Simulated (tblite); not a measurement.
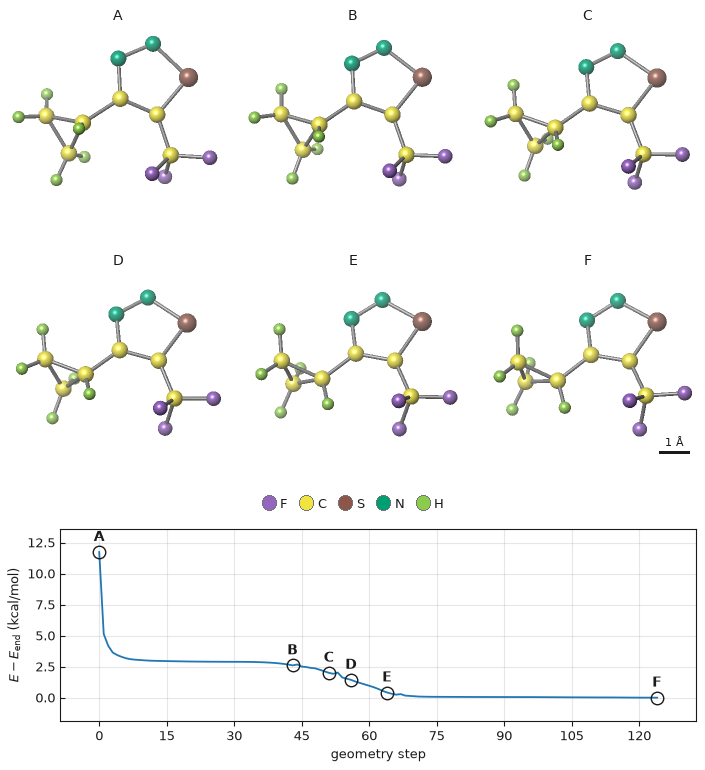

Frames of a relaxation of C6H5F3N2S, marked on the history of the run. The picture is a ball-and-stick view, seen from a free direction.

Method: GFN2-xTB geometry optimisation, gas phase in tblite 0.8.0. 

**Describe the path.**

The largest moves after the best rigid fit, 1.65 Å, are those of H atoms. By element the largest moves are H 1.65 Å, F 1.10 Å, N 1.00 Å, C 0.91 Å, S 0.08 Å. Some distances before and after: C–C 1.560 → 1.459 Å, N–N 1.319 → 1.255 Å, C–N 1.391 → 1.348 Å, C–F 1.369 → 1.338 Å. Among the angles between lasting bonds that change: C–C–N 115.3° → 111.1°, N–N–C 111.4° → 115.4°, C–C–C 131.2° → 127.5°. Among other motions, torsion angles change about C–C by about 80°, C–C by about 20°. The energy falls by 11.7 kcal/mol in 124 geometry steps. From step 0 to 43: H atoms move most (0.33 Å), energy −9.13 kcal/mol. From step 43 to 51: an H atom moves most (0.43 Å), energy −0.60 kcal/mol. From step 51 to 56: an H atom moves most (0.21 Å), energy −0.57 kcal/mol. From step 56 to 64: an H atom moves most (0.55 Å), energy −1.02 kcal/mol. From step 64 to 124: an F atom moves most (0.27 Å), energy −0.42 kcal/mol.

```tsv
step	E − E(0), kcal/mol
0	0.00
1	-6.61
2	-7.56
3	-8.10
4	-8.30
5	-8.45
6	-8.56
7	-8.64
8	-8.67
9	-8.70
10	-8.73
16	-8.79
22	-8.83
28	-8.84
34	-8.86
40	-8.97
46	-9.27
52	-9.81
58	-10.56
64	-11.32
70	-11.62
76	-11.67
82	-11.68
88	-11.68
94	-11.69
100	-11.70
106	-11.71
112	-11.72
118	-11.73
124	-11.73
```
